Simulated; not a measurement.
```xyz
6
charge -1, multiplicity 1
O     1.4695   -1.0509   -1.3650
C     1.3193    0.0678   -1.2111
S     0.5965    0.5243    1.5022
H    -1.6497   -0.4827    0.1260
H    -2.2300   -0.7918   -0.2513
H     0.5494    1.8002    1.0835
```

What structure does this define?

The species is CH₃OS⁻. Judged by distances it falls into 3 fragments: CO, HS, H2. This geometry has C1 symmetry.

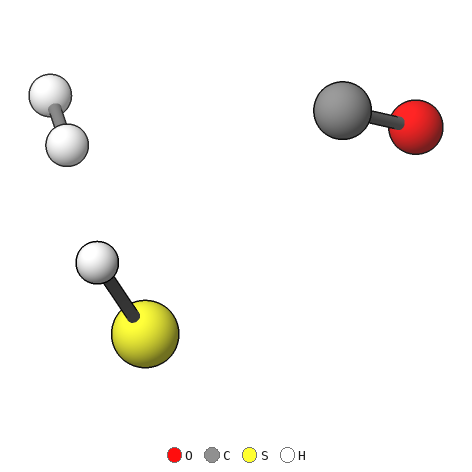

Figure made from data computed with an electronic-structure code.

Time and hardware: the r2SCAN-D4/def2-TZVPPD run behind this (6 atoms in its input) took 3 s of wall time on 2 threads of Arm Neoverse V2. The host was shared with other jobs. The program was a development build.
